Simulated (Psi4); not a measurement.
Molecule: CH₅BO₂, SMILES COBO.

```xyz
9

C      0.2832     0.8165    -1.0683
O     -0.1151     0.4539     0.2454
B     -0.1321    -0.8447     0.6762
O     -0.5271    -1.1246     1.9529
H      0.5717    -0.0695    -1.6756
H      1.1491     1.5108    -1.0174
H     -0.5514     1.3424    -1.5797
H      0.1948    -1.7744    -0.0403
H     -0.7652    -0.3069     2.4332
```

Unscaled harmonic wavenumbers and double-harmonic intensities, BP86/def2-SVP, Psi4 1.11, at a geometry relaxed at this level, isolated molecule. Modes within 2 cm⁻¹ of each other count as one line, with their intensities summed. Lorentzian lines of 16 cm⁻¹ full width. Close modes add up in the curve.

**Which lines are the most intense, and is the structure a minimum?**

The most intense lines lie at 1379.2 cm⁻¹ (369.0 km/mol), 1465.1 cm⁻¹ (230.7 km/mol) and 2543.1 cm⁻¹ (133.1 km/mol). It has no imaginary mode, so it is a minimum.

```csv
cm⁻¹,km/mol
114.9,0.0
169.8,9.1
269.2,11.5
483.7,10.5
613.7,131.8
884.9,15.4
906.3,122.8
1024.5,11.2
1115.4,3.6
1136.3,40.9
1147.1,0.0
1246.1,50.2
1379.2,369.0
1421.0,3.1
1427.6,20.1
1465.1,230.7
2543.1,133.1
2935.0,60.6
3026.5 (×2),57.8
3691.8,40.8
```

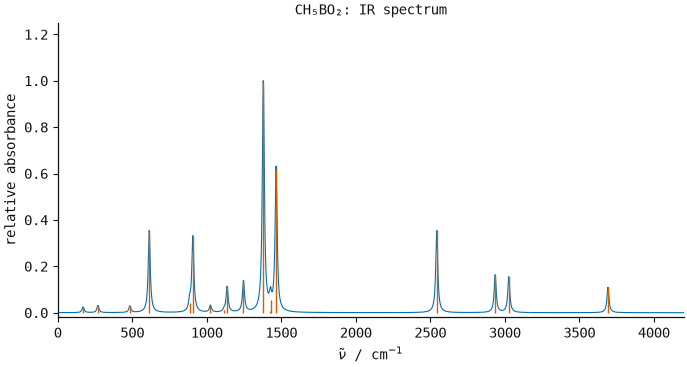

Caveats: double-zeta basis; one conformer of a flexible molecule.

Cost: the Psi4 run behind this (9 atoms in its input) needed 7 min of wall time on one thread of AMD EPYC 7R43 (Zen 3). The command was `psi4 job.inp job.out -n 1`. The host was shared with other jobs, which can slow a run.
